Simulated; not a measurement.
A series of calculations on C2H3AlSi

Part 1: Relaxation

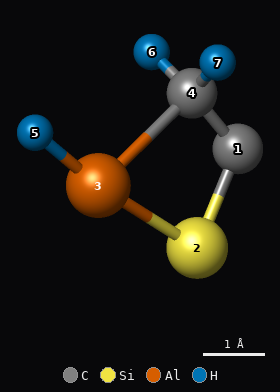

Starting structure of C2H3AlSi. The picture is a ball-and-stick view, seen from a free direction.

The run was meant to prepare an end point of a later path (hydrogen shift) calculation, from a guessed geometry; whether the relaxed structure still is that end point isn't judged here.

Computed with an electronic-structure code, UKS revPBE/def2-SVP.

Input
```yaml
crystal:
  periodic: [false, false, false]
  atoms:
    - { symbol: C, position_ang: [-1.22, -0.6835, 0.84247] }
    - { symbol: Si, position_ang: [0.20546, -1.67417, 1.27819] }
    - { symbol: Al, position_ang: [1.49622, -0.28603, -0.14697] }
    - { symbol: C, position_ang: [-0.81658, 0.29616, -0.02987] }
    - { symbol: H, position_ang: [2.2292, 0.76266, -1.16549] }
    - { symbol: H, position_ang: [-0.77778, 1.33992, 0.30453] }
    - { symbol: H, position_ang: [-1.11652, 0.24497, -1.08285] }
magnetization:
  spin_polarized: true
basis:
  gaussian: { orbitals: def2-SVP }
hamiltonian:
  xc: revpbe
relax:
  f_tol: 0.02
  max_steps: 50
```

Run as
```bash
dft run input.yaml --threads 2 --pin off --max-ram 3072MiB --backend cpu --events-out ev --progress --plain --runs-dir out
```

> Predict the outcome.

C1 moves most after the best rigid fit: 0.80 Å. Largest moves by element: C 0.80 Å, Si 0.32 Å, H 0.31 Å, Al 0.22 Å. Some distances before and after: C1–Al3 2.918 → 2.009 Å, Si2–C4 2.576 → 3.154 Å, Al3–C4 2.388 → 2.575 Å, Al3–H5 1.635 → 1.598 Å. Among the angles between lasting bonds that change: Si2–C1–C4 108.4° → 175.2°, C1–Si2–Al3 87.9° → 55.3°, H6–C4–H7 110.3° → 115.5°. The energy falls by 250.5 kJ/mol in 10 geometry steps. The largest force component goes from 1.6 to 0.0096 eV/Å.

Step by step:

| step | E − E(0), kJ/mol | largest force component, eV/Å |
| --- | --- | --- |
| 0 | 0.00 | 1.6090 |
| 1 | -21.60 | 0.8875 |
| 2 | -50.81 | 2.7508 |
| 3 | -99.43 | 3.4150 |
| 4 | -174.12 | 2.6880 |
| 5 | -217.63 | 1.5526 |
| 6 | -243.61 | 0.4219 |
| 7 | -249.32 | 0.1639 |
| 8 | -249.62 | 0.2008 |
| 9 | -250.48 | 0.0550 |
| 10 | -250.50 | 0.0096 |

Final geometry:

```xyz
7

C    -0.4703   -0.5762    0.5741
Si    0.2881   -1.9312    1.4581
Al    1.4477   -0.4453   -0.0085
C    -0.9492    0.4858   -0.1473
H     2.1134    0.6066   -1.0103
H    -1.0355    1.5007    0.2878
H    -1.3943    0.3596   -1.1537
```

The end point in the same view:

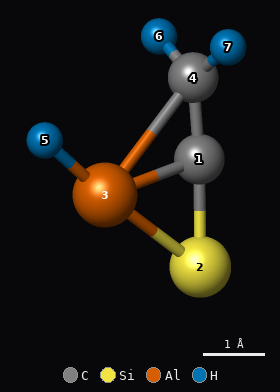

Part 2: Relaxation

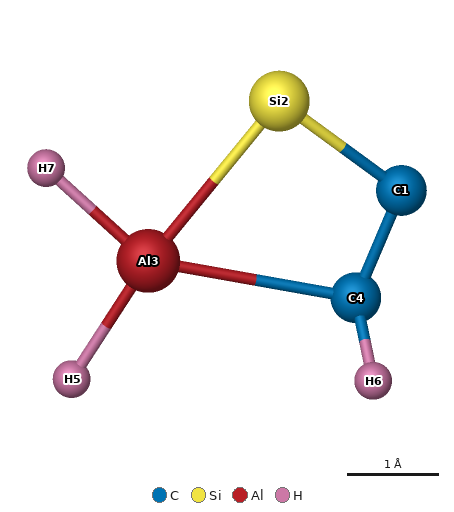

This is the input geometry for a relaxation of C$_{2}$H$_{3}$AlSi. A ball-and-stick model, seen at a tilt.

The run was meant to prepare an end point of a later path (hydrogen shift) calculation, from a guessed geometry; whether the relaxed structure still is that end point isn't judged here.

All numbers below come from an electronic-structure code, UKS revPBE/def2-SVP.

Input file:
```yaml
crystal:
  periodic: [false, false, false]
  atoms:
    - { symbol: C, position_ang: [-1.22, -0.6835, 0.84247] }
    - { symbol: Si, position_ang: [0.20546, -1.67417, 1.27819] }
    - { symbol: Al, position_ang: [1.49622, -0.28603, -0.14697] }
    - { symbol: C, position_ang: [-0.81658, 0.29616, -0.02987] }
    - { symbol: H, position_ang: [2.2292, 0.76266, -1.16549] }
    - { symbol: H, position_ang: [-0.77778, 1.33992, 0.30453] }
    - { symbol: H, position_ang: [2.56431, -1.39284, -0.07116] }
magnetization:
  spin_polarized: true
basis:
  gaussian: { orbitals: def2-SVP }
hamiltonian:
  xc: revpbe
relax:
  f_tol: 0.02
  max_steps: 50
```

Command:
```bash
dft run input.yaml --threads 2 --pin off --max-ram 3072MiB --backend cpu --events-out ev --progress --plain --runs-dir out
```

What does the optimiser find from here?

Answer. The energy falls by 83.8 kcal/mol in 22 accepted moves (24 points after the start). Largest force component: 2.2 eV/Å at the start, 0.0038 eV/Å at the end. The line search rejected the trial steps at points 19, 21 of the run, counted from 0. H7 moves most after the best rigid fit: 1.48 Å. By element the largest moves are H 1.48 Å, Si 1.18 Å, C 0.79 Å, Al 0.08 Å. Near-neighbour distances that change, for instance: C1–Al3 2.918 → 2.186 Å, Si2–C4 2.576 → 3.030 Å, Si2–Al3 2.372 → 2.810 Å, Al3–C4 2.388 → 2.063 Å. Bond angles that change, for instance: Si2–Al3–H5 173.5° → 105.6°, Si2–C1–C4 108.4° → 156.8°, Al3–C4–H6 102.3° → 150.4°. Cost: 40 s on 2 threads of Intel(R) Xeon(R) Platinum 8488C (Sapphire Rapids), on a shared host, peak memory 0.2 GiB.

Step by step:

```tsv
step	E − E(0), kcal/mol	largest force component, eV/Å	note
0	0.00	2.2482	
1	-17.64	1.7857	
2	-29.07	1.1523	
3	-37.29	2.0101	
4	-40.69	1.1703	
5	-47.10	1.0344	
6	-53.59	0.8888	
7	-57.97	0.7212	
8	-63.26	0.8403	
9	-67.52	0.9480	
10	-70.53	0.4388	
11	-72.08	0.2391	
12	-73.03	0.3570	
13	-74.27	0.2915	
14	-75.89	0.2377	
15	-77.89	0.3896	
16	-80.14	0.4081	
17	-81.86	0.5905	
18	-83.34	0.3711	
19	-83.10	0.4398	rejected
20	-83.73	0.1300	
21	-83.72	0.1538	rejected
22	-83.76	0.0570	
23	-83.77	0.0242	
24	-83.77	0.0038
```

Final geometry:

```xyz
7

C    -0.5687   -0.6348    0.5484
Si   -0.2662   -2.3774    0.4526
Al    1.4505   -0.2489   -0.1937
C    -0.2947    0.6529    0.4373
H     1.6302   -0.3071   -1.7825
H    -0.8836    1.5621    0.6451
H     2.6134   -0.2844    0.9046
```

After the run, drawn alike:

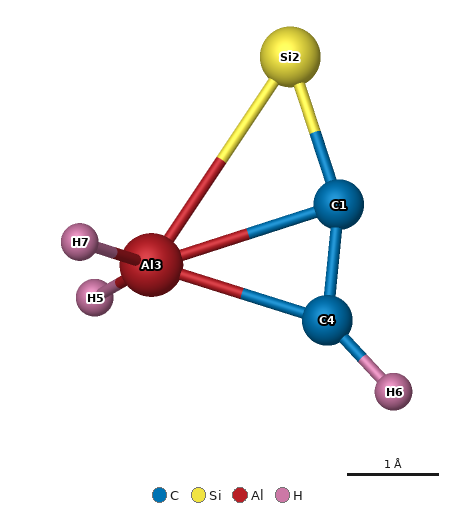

Part 3: Path

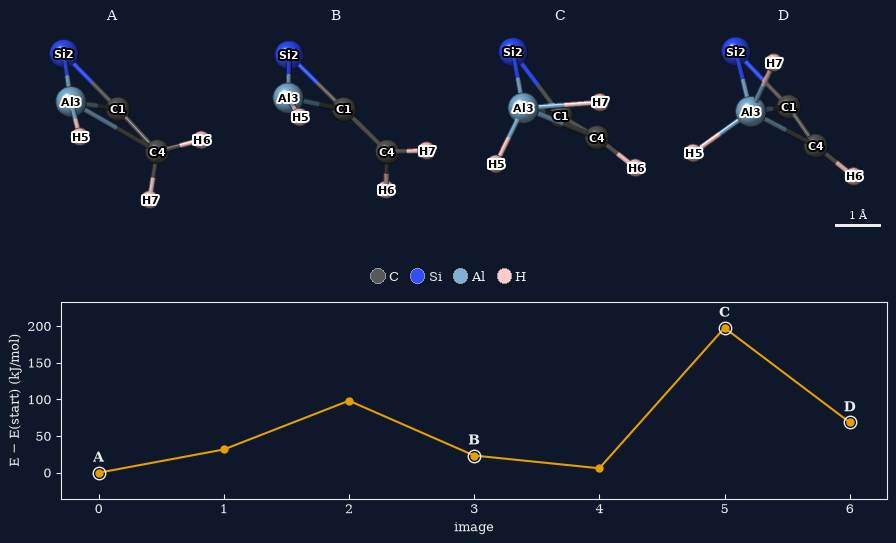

NEB run on C₂H₃AlSi. Images are numbered from 0 (start) to 6 (end). Frames A to D are images 0, 3, 5, 6. The picture is a ball-and-stick view, seen from a free direction.

Theory: UKS revPBE/def2-SVP. Set-up: 5 movable images; climbing image; force threshold 0.03 eV/Å; iteration limit 60; starting path through a guess of the saddle point.

Describe the mechanism and the energy profile.

The energy climbs by 197.7 kJ/mol to image 5 and then falls by 129.0 kJ/mol, so the end point sits at +68.7 kJ/mol. The profile has 2 maxima (images 2, 5) with a dip at image 4 (+6.1 kJ/mol), so the process runs in steps. The path has more than one stage, and so few images may leave a stage unresolved. Breaking: C4–H7 (1.11 → 1.51 at the top → 3.09 Å). Forming: Al3–H7 (3.17 → 1.74 at the top → 1.60 Å). The band converged in 39 iterations. The largest component of the band force went from 69 to 0.02 eV/Å. The climbing image converged on the top of the path. Its vibrational analysis gives one imaginary mode (974i cm⁻¹), as a transition state must have.

Cost: 5.3 min on 2 threads of Intel(R) Xeon(R) Platinum 8488C (Sapphire Rapids), on a shared host, peak memory 0.21 GiB.
